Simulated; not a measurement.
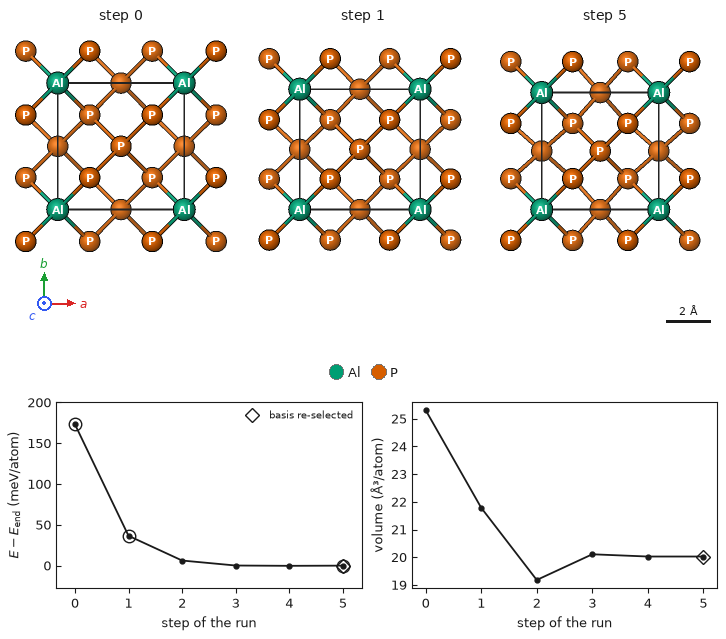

Frames of a relaxation of crystalline AlP7 (a generated structure, set up in P-43m) (coarse preliminary run), marked on the history of the run. The picture is a ball-and-stick view of the cell of the calculation, seen along the c axis.

Computed with DFT PBE, scalar-relativistic, plane waves, PAW. (plane-wave cutoff 420 eV; k-point mesh 4 × 4 × 4; occupations gaussian; smearing width 0.1 eV; no spin polarisation; cell and atoms relaxed; force threshold 0.04 eV/Å; at most 70 steps)

> What happens along the run?

The largest moves relative to the cell, 0.11 Å, are those of P atoms. Al stays in place. The volume changes by −20.9 %, with a = b = c 5.872 → 5.431 Å (−7.5 %). Near-neighbour distances that change, for instance: P–P 2.534 → 2.310 Å, Al–P 2.569 → 2.486 Å. Bond angles that change, for instance: P–P–P 108.3° → 103.2°, P–P–P 110.0° → 112.7°, Al–P–P 108.9° → 106.3°. The space group stays P-43m (No. 215). The energy falls by 173 meV per atom in 4 accepted moves (5 points after the start). Largest force component: 0.078 eV/Å at the start, 0.015 eV/Å at the end. Pressure: −8.22 GPa at the start and 0.00 GPa at the end. The SCF was repeated once at an unchanged geometry on a basis and grid sized afresh for the cell, which shifted the energy by 0.2 meV per atom at most. Energy changes below include the shifts from bases selected anew. From step 0 to 1: volume −13.9 %, energy −137 meV per atom. From step 1 to 5: P atoms move most (0.10 Å), volume −8.1 %, energy −36.6 meV per atom.

```
step  E − E(0), meV/atom  largest force component, eV/Å  pressure, GPa  volume, Å³/atom                      note
   0                0.00                         0.0777          -8.22           25.310                          
   1             -136.67                         0.3073          -3.45           21.786                          
   2             -166.98                         0.0013           2.58           19.180                          
   3             -173.10                         0.0531          -0.20           20.107                          
   4             -173.47                         0.0155           0.02           20.026                          
   5             -173.24                         0.0154           0.00           20.026  same geometry, new basis
```

The PBE cell relaxation behind this (8 atoms in its input) took 32 s of wall time on one thread of Arm Neoverse V1, with a peak memory of 0.35 GiB. Command: `dft run input.yaml --threads 1 --pin off --max-ram 2048MiB --backend cpu --events-out ev --progress --plain --runs-dir out`. The host was shared, so the time is rough. The program was a development build.
